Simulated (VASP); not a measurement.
## Geometry relaxation of Be2ZnO3 (part 1 of 3)

- system: Be2ZnO3 (P6/mmm, 6 atoms in the cell)
- method: Kohn-Sham DFT of a periodic cell, PBE, VASP PAW PBE potentials, recommended, no spin polarisation (VASP 6.6.1)

The structure was made by swapping elements on the sites of another compound; it need not be a known phase.

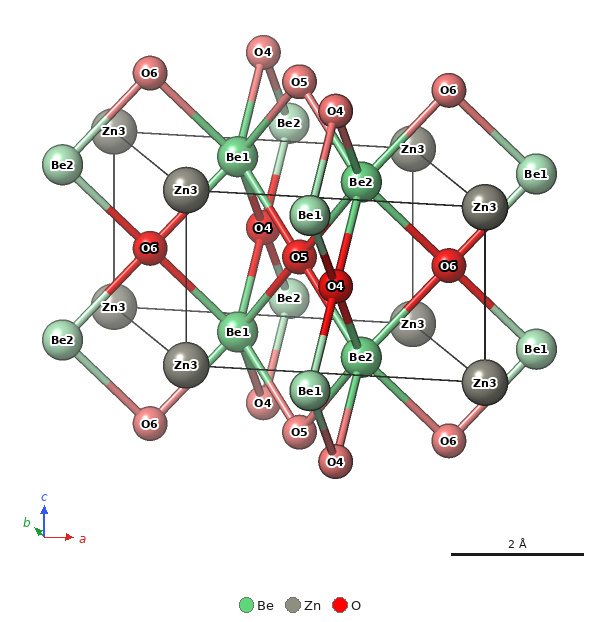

The structure as given in the input (ball-and-stick view of the cell of the calculation, seen slightly off an axis; neighbours outside the cell are drawn fainter; atoms are numbered from 1 in the order of the input).

Summary

```csv
quantity,value
outcome,converged
space group (tolerance 0.01 Å),P6/mmm (191)
electrons treated,34
free energy,−30.4222 eV
Fermi energy,4.413 eV
gap on the k-point mesh,none (metallic)
pressure,0.63 GPa
final volume,49.34 Å³
largest force (length of the vector) at the end,under 0.001 eV/Å
final cell,"a = 4.923 Å, b = 4.923 Å, c = 2.351 Å, α = 90.00°, β = 90.00°, γ = 120.00°"
hardware,"1 thread of Intel Xeon (Granite Rapids), 64 GiB of memory available, shared host"
wall time,18 s
peak memory,0.14 GiB
```

Remarks

The volume changed by more than 5 % on the plane waves of the start, so the result carries a basis error; a second relaxation from the end is advised.

INCAR
```
SYSTEM = Be2ZnO3
PREC = Normal
ENCUT = 520
EDIFF = 1E-4
ISMEAR = 0
SIGMA = 0.15
LREAL = .FALSE.
LASPH = .TRUE.
NELM = 60
ALGO = Fast
ISIF = 3
LWAVE = .FALSE.
LCHARG = .FALSE.
GGA = PE
IBRION = 2
NSW = 24
EDIFFG = -0.08
```

KPOINTS
```
Automatic mesh
0
G
  4 4 5
  0 0 0
```

POSCAR
```
Be2ZnO3
1.0
    4.7416207600      0.0000000000      0.0000000000
   -2.3708103800      4.1063640300      0.0000000000
    0.0000000000      0.0000000000      2.7162917400
Be Zn O
2 1 3
Direct
    0.3333333300      0.6666666700      0.0000000000
    0.6666666700      0.3333333300      0.0000000000
    0.0000000000      0.0000000000      0.0000000000
    0.5000000000      0.0000000000      0.5000000000
    0.5000000000      0.5000000000      0.5000000000
    0.0000000000      0.5000000000      0.5000000000
```

Launched with:
```bash
cat potpaw_PBE.64/Be/POTCAR potpaw_PBE.64/Zn/POTCAR potpaw_PBE.64/O/POTCAR > POTCAR
mpirun -np 1 vasp_std > vasp.out
```

OSZICAR
```
N       E                     dE             d eps       ncg     rms          rms(c)
DAV:   1     0.286889770980E+03    0.28689E+03   -0.17640E+04   504   0.199E+03
DAV:   2     0.399636967748E+00   -0.28649E+03   -0.26893E+03   552   0.431E+02
DAV:   3    -0.343052577121E+02   -0.34705E+02   -0.33297E+02   618   0.151E+02
DAV:   4    -0.352007071306E+02   -0.89545E+00   -0.89324E+00   599   0.254E+01
DAV:   5    -0.352135647645E+02   -0.12858E-01   -0.12853E-01   589   0.315E+00    0.128E+01
RMM:   6    -0.293882282219E+02    0.58253E+01   -0.22635E+01   523   0.330E+01    0.624E+00
RMM:   7    -0.292119970448E+02    0.17623E+00   -0.22643E+00   510   0.151E+01    0.237E+00
RMM:   8    -0.291560193474E+02    0.55978E-01   -0.39807E-01   535   0.403E+00    0.124E+00
RMM:   9    -0.291519496385E+02    0.40697E-02   -0.16118E-01   513   0.369E+00    0.404E-01
RMM:  10    -0.291506114069E+02    0.13382E-02   -0.27358E-02   547   0.124E+00    0.161E-01
RMM:  11    -0.291513813522E+02   -0.76995E-03   -0.86594E-03   522   0.881E-01    0.195E-01
RMM:  12    -0.291505909500E+02    0.79040E-03   -0.43241E-03   558   0.538E-01    0.503E-02
RMM:  13    -0.291505960506E+02   -0.51006E-05   -0.55196E-04   386   0.162E-01
   1 F= -.29150596E+02 E0= -.29134758E+02  d E =-.291506E+02
       N       E                     dE             d eps       ncg     rms          rms(c)
DAV:   1    -0.361183748618E+02   -0.69678E+01   -0.24230E+02   524   0.149E+02    0.190E+01
RMM:   2    -0.315520280150E+02    0.45663E+01   -0.13563E+01   504   0.342E+01    0.884E+00
RMM:   3    -0.306048564021E+02    0.94717E+00   -0.25330E+00   506   0.151E+01    0.357E+00
RMM:   4    -0.304177263291E+02    0.18713E+00   -0.59159E-01   509   0.753E+00    0.142E+00
RMM:   5    -0.303885159087E+02    0.29210E-01   -0.13610E-01   504   0.391E+00    0.495E-01
RMM:   6    -0.303890144926E+02   -0.49858E-03   -0.22118E-02   540   0.117E+00    0.174E-01
RMM:   7    -0.303890906637E+02   -0.76171E-04   -0.27471E-03   498   0.474E-01    0.852E-02
RMM:   8    -0.303891018696E+02   -0.11206E-04   -0.76492E-04   422   0.256E-01
   2 F= -.30389102E+02 E0= -.30382602E+02  d E =-.123851E+01
       N       E                     dE             d eps       ncg     rms          rms(c)
DAV:   1    -0.305433656815E+02   -0.15428E+00   -0.49119E+00   604   0.231E+01    0.262E+00
RMM:   2    -0.304354433448E+02    0.10792E+00   -0.26749E-01   504   0.511E+00    0.117E+00
RMM:   3    -0.304161198787E+02    0.19323E-01   -0.50710E-02   506   0.172E+00    0.453E-01
RMM:   4    -0.304118072307E+02    0.43126E-02   -0.60485E-03   509   0.769E-01    0.170E-01
RMM:   5    -0.304114353970E+02    0.37183E-03   -0.16017E-03   500   0.426E-01    0.662E-02
RMM:   6    -0.304114292745E+02    0.61225E-05   -0.38454E-04   351   0.161E-01
   3 F= -.30411429E+02 E0= -.30396047E+02  d E =-.126083E+01
       N       E                     dE             d eps       ncg     rms          rms(c)
DAV:   1    -0.304169975015E+02   -0.55621E-02   -0.18398E-01   589   0.441E+00    0.492E-01
RMM:   2    -0.304132130228E+02    0.37845E-02   -0.98320E-03   504   0.987E-01    0.221E-01
RMM:   3    -0.304125560310E+02    0.65699E-03   -0.20082E-03   495   0.347E-01    0.907E-02
RMM:   4    -0.304123965499E+02    0.15948E-03   -0.27122E-04   323   0.172E-01    0.399E-02
RMM:   5    -0.304123746466E+02    0.21903E-04   -0.89325E-05   269   0.104E-01
   4 F= -.30412375E+02 E0= -.30399589E+02  d E =-.126178E+01
       N       E                     dE             d eps       ncg     rms          rms(c)
DAV:   1    -0.304139609083E+02   -0.15644E-02   -0.88743E-02   594   0.309E+00    0.343E-01
RMM:   2    -0.304121424271E+02    0.18185E-02   -0.47089E-03   504   0.684E-01    0.155E-01
RMM:   3    -0.304118122281E+02    0.33020E-03   -0.94940E-04   471   0.239E-01    0.627E-02
RMM:   4    -0.304117358165E+02    0.76412E-04   -0.12922E-04   272   0.119E-01
   5 F= -.30411736E+02 E0= -.30400647E+02  d E =-.126114E+01
       N       E                     dE             d eps       ncg     rms          rms(c)
DAV:   1    -0.306184121868E+02   -0.20660E+00   -0.37697E+00   592   0.285E+01    0.329E+00
RMM:   2    -0.304336759524E+02    0.18474E+00   -0.69229E-01   504   0.835E+00    0.102E+00
RMM:   3    -0.304264005716E+02    0.72754E-02   -0.88635E-02   508   0.228E+00    0.437E-01
RMM:   4    -0.304220686496E+02    0.43319E-02   -0.81483E-03   516   0.930E-01    0.240E-01
RMM:   5    -0.304211687472E+02    0.89990E-03   -0.15246E-03   501   0.378E-01    0.745E-02
RMM:   6    -0.304211083287E+02    0.60418E-04   -0.55228E-04   378   0.159E-01
   6 F= -.30421108E+02 E0= -.30412015E+02  d E =-.937251E-02
       N       E                     dE             d eps       ncg     rms          rms(c)
DAV:   1    -0.304397395466E+02   -0.18571E-01   -0.32315E-01   610   0.806E+00    0.984E-01
RMM:   2    -0.304232462320E+02    0.16493E-01   -0.62813E-02   504   0.252E+00    0.303E-01
RMM:   3    -0.304227112718E+02    0.53496E-03   -0.86115E-03   513   0.677E-01    0.131E-01
RMM:   4    -0.304223425369E+02    0.36873E-03   -0.75832E-04   425   0.276E-01    0.796E-02
RMM:   5    -0.304222247266E+02    0.11781E-03   -0.22585E-04   304   0.161E-01    0.260E-02
RMM:   6    -0.304222172811E+02    0.74454E-05   -0.72580E-05   266   0.737E-02
   7 F= -.30422217E+02 E0= -.30412773E+02  d E =-.104815E-01
```

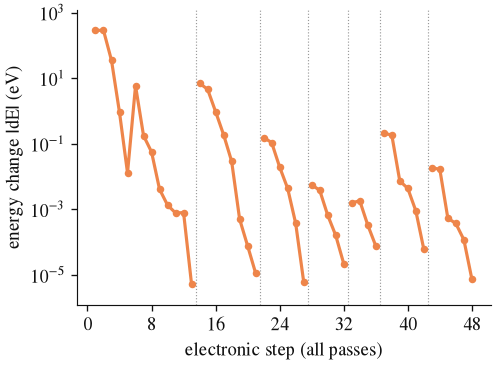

Convergence of the self-consistent field: energy change |dE| against the electronic step. Each stretch between dotted lines is the SCF of one geometry step of a relaxation. The 7 ionic steps take 4 to 13 electronic steps each. The density is held fixed in the first few steps, and dE rises again when its update begins.

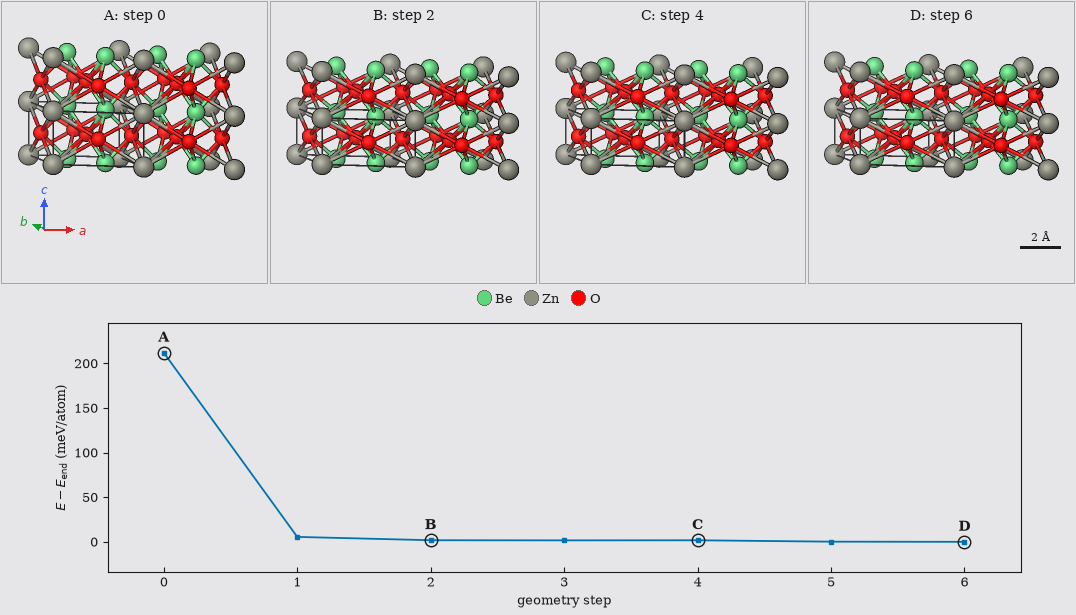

Frames of the relaxation (ball-and-stick view of the cell of the calculation, repeated 2 × 1 × 2, seen slightly off an axis) above the curves, on which the letters mark them (steps are counted from 0).

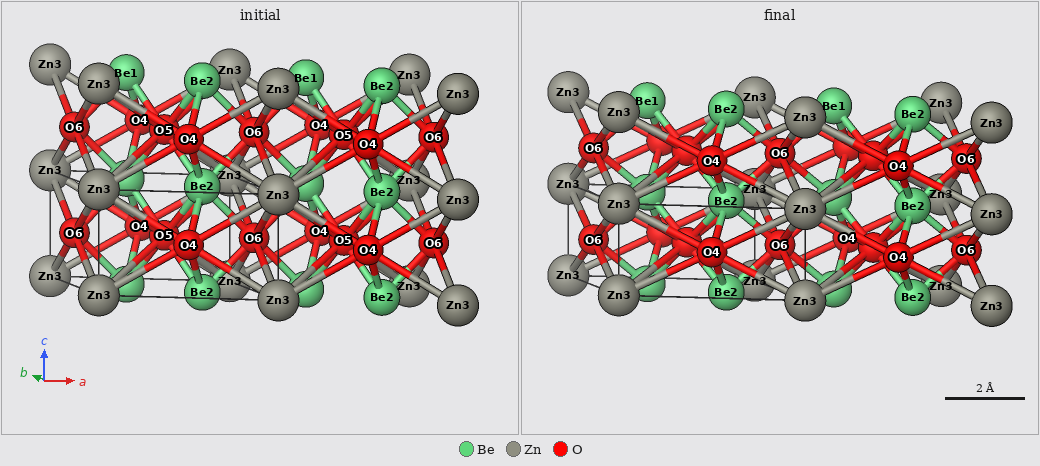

Before (left) and after (right) the relaxation, at one scale (ball-and-stick view of the cell of the calculation, repeated 2 × 1 × 2, seen slightly off an axis). The energy falls by 212 meV per atom in 6 geometry steps. All forces vanish by symmetry, so only the cell relaxes. The atoms keep their places relative to the cell (all moves are under 0.005 Å). The volume changes by −6.7 %, with a = b 4.742 → 4.923 Å (+3.8 %), c 2.716 → 2.351 Å (−13.4 %). Among the contacts that change: Be1–O4 1.928 → 1.844 Å, Zn3–O4 2.732 → 2.728 Å. Among the angles that change: O4–Be2–O4 89.6° → 79.2°, O4–Be2–O5 75.9° → 83.7°, O4–Be2–O5 138.4° → 134.7°. The space group stays P6/mmm (No. 191). (Atoms are counted from 1 in the order of the input.)

Parts of OUTCAR
```
SYSTEM = Be2ZnO3
   PREC = Normal
   ENCUT = 520
   EDIFF = 1E-4
   ISMEAR = 0
   LREAL = .FALSE.
   LASPH = .TRUE.
   NELM = 60
   ISIF = 3
   GGA = PE
   IBRION = 2
   NSW = 24
   EDIFFG = -0.08

 ion  position               nearest neighbor table
   1  0.333  0.667  0.000-   4 1.93   4 1.93   6 1.93   6 1.93   5 1.93   5 1.93
   2  0.667  0.333  0.000-   4 1.93   4 1.93   6 1.93   6 1.93   5 1.93   5 1.93
   3  0.000  0.000  0.000-
   4  0.500  0.000  0.500-   1 1.93   2 1.93   1 1.93   2 1.93
   5  0.500  0.500  0.500-   1 1.93   2 1.93   1 1.93   2 1.93
   6  0.000  0.500  0.500-   1 1.93   2 1.93   1 1.93   2 1.93

  LATTYP: Found a hexagonal cell.
 ALAT       =     4.7416207600
 C/A-ratio  =     0.5728614492

  Lattice vectors:

 A1 = (   4.7416207600,   0.0000000000,   0.0000000000)
 A2 = (  -2.3708103800,   4.1063640300,   0.0000000000)
 A3 = (   0.0000000000,   0.0000000000,   2.7162917400)

Analysis of symmetry for initial positions (statically):
=====================================================================
 Subroutine PRICEL returns:
 Original cell was already a primitive cell.

 Routine SETGRP: Setting up the symmetry group for a
 hexagonal supercell.

 Subroutine GETGRP returns: Found 24 space group operations
 (whereof 24 operations were pure point group operations)
 out of a pool of 24 trial point group operations.

The static configuration has the point symmetry D_6h.

Analysis of symmetry for dynamics (positions and initial velocities):
=====================================================================
 Subroutine PRICEL returns:
 Original cell was already a primitive cell.

 Routine SETGRP: Setting up the symmetry group for a
 hexagonal supercell.

 Subroutine GETGRP returns: Found 24 space group operations
 (whereof 24 operations were pure point group operations)
 out of a pool of 24 trial point group operations.

The dynamic configuration has the point symmetry D_6h.

 Subroutine INISYM returns: Found 24 space group operations
 (whereof 24 operations are pure point group operations),
 and found     1 'primitive' translations

----------------------------------------------------------------------------------------

                                     Primitive cell

  volume of cell :      52.8884

  direct lattice vectors                    reciprocal lattice vectors
     4.741620760  0.000000000  0.000000000     0.210898351  0.121762220  0.000000000
    -2.370810380  4.106364030  0.000000000     0.000000000  0.243524440  0.000000000
     0.000000000  0.000000000  2.716291740     0.000000000  0.000000000  0.368148968

  length of vectors
     4.741620760  4.741620757  2.716291740     0.243524440  0.243524440  0.368148968

  position of ions in fractional coordinates (direct lattice)
     0.333333330  0.666666670  0.000000000
     0.666666670  0.333333330  0.000000000
     0.000000000  0.000000000  0.000000000
     0.500000000  0.000000000  0.500000000
     0.500000000  0.500000000  0.500000000
     0.000000000  0.500000000  0.500000000

  ion indices of the primitive-cell ions
   primitive index   ion index
                 1           1
                 2           2
                 3           3
                 4           4
                 5           5
                 6           6

----------------------------------------------------------------------------------------

 KPOINTS: Automatic mesh

Automatic generation of k-mesh.
 Grid dimensions read from file:
 generate k-points for:    4    4    5

 Generating k-lattice:

  Cartesian coordinates                     Fractional coordinates (reciprocal lattice)
     0.052724588  0.030440555  0.000000000     0.250000000  0.000000000  0.000000000
     0.000000000  0.060881110  0.000000000     0.000000000  0.250000000  0.000000000
     0.000000000  0.000000000  0.073629794     0.000000000  0.000000000  0.200000000

  Length of vectors
     0.060881110  0.060881110  0.073629794

  Shift w.r.t. Gamma in fractional coordinates (k-lattice)
     0.000000000  0.000000000  0.000000000

 Subroutine IBZKPT returns following result:
 ===========================================

 Found     12 irreducible k-points:

 Following reciprocal coordinates:
            Coordinates               Weight
  0.000000  0.000000  0.000000      1.000000
  0.250000  0.000000  0.000000      6.000000
  0.500000  0.000000  0.000000      3.000000
  0.250000  0.250000  0.000000      6.000000
  0.000000  0.000000  0.200000      2.000000
  0.250000  0.000000  0.200000     12.000000
  0.500000  0.000000  0.200000      6.000000
  0.250000  0.250000  0.200000     12.000000
  0.000000  0.000000  0.400000      2.000000
  0.250000  0.000000  0.400000     12.000000
  0.500000  0.000000  0.400000      6.000000
  0.250000  0.250000  0.400000     12.000000
```
